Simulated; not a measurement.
Wannier-function calculation, with input and output: AlGaN2

System: AlGaN2 (4 atoms in the cell).
Method: DFT, PBE, plane waves, PAW.

The structure was built on a prototype by a generator; it need not be a known phase. The geometry comes from this level: r2SCAN.

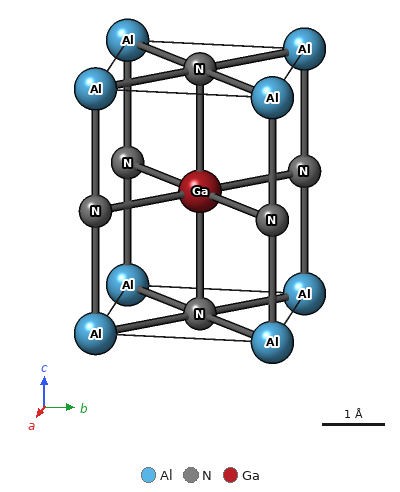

**Figure 1.** The structure (ball-and-stick view of the cell of the calculation, seen slightly off an axis). An atom can appear more than once, as a periodic image.

### What the run reported

- outcome: refused by the program
- space group (tolerance 0.01 Å): P4/mmm (123)
- hardware: 4 threads of Arm Neoverse V2, 24 GiB of memory available, shared host

Some settings of this run were drawn to be unusual or wrong. The program refused the input: “invalid value for `output.wannier.disentanglement.window`: [19.53, 4.35] eV must be finite with min < max”

### Input
```yaml
crystal:
  lattice:
    - [2.9225650159, 0.0, 0.0]
    - [0.0, 2.9225650159, 0.0]
    - [0.0, 0.0, 4.1372293906]
  atoms:
    - { symbol: Al, position: [0.0, 0.0, 0.0] }
    - { symbol: "N", position: [0.0, 0.0, 0.5] }
    - { symbol: Ga, position: [0.5, 0.5, 0.5] }
    - { symbol: "N", position: [0.5, 0.5, 0.0] }
kpoints:
  mp_grid: { grid: [6, 6, 6] }
  band_path:
    path:
      - [[0.0, 0.0, 0.0], [-1.772599031356e-50, 0.5, 5.244495188633e-34], [0.5, 0.5, 6.075306307624e-34], [0.0, 0.0, 0.0], [-1.959523762578e-51, 4.526573238058e-51, 0.5], [-2.918408154387e-50, 0.5, 0.5], [0.5, 0.5, 0.5], [-1.959523762578e-51, 4.526573238058e-51, 0.5]]
      - [[-1.772599031356e-50, 0.5, 5.244495188633e-34], [-2.918408154387e-50, 0.5, 0.5]]
      - [[0.5, 0.5, 6.075306307624e-34], [0.5, 0.5, 0.5]]
    npoints: 10
hamiltonian:
  xc: pbe
scf:
  occupations: { method: fixed }
  n_extra_bands: 6
output:
  forces: false
  stress: false
  eigenvalues: true
  wannier:
    kmesh: [6, 6, 4]
    projections: [{ species: "N", l: p, shell: 2 }]
    minimise: true
    write_hr: true
    conv_tol: 1.0e-08
    max_iter: 1000
    disentanglement: { window: [19.53, 4.35] }
```

Command:
```bash
dft run input.yaml --threads 4 --pin off --max-ram 3686MiB --backend cpu --events-out ev --progress --plain --runs-dir out
```

### Output
```
Error: invalid value for `output.wannier.disentanglement.window`: [19.53, 4.35] eV must be finite with min < max
```

The run behind this (4 atoms in its input) lasted 0.04 s of wall time on 4 threads of Arm Neoverse V2. The machine was shared, and the program was a development build.
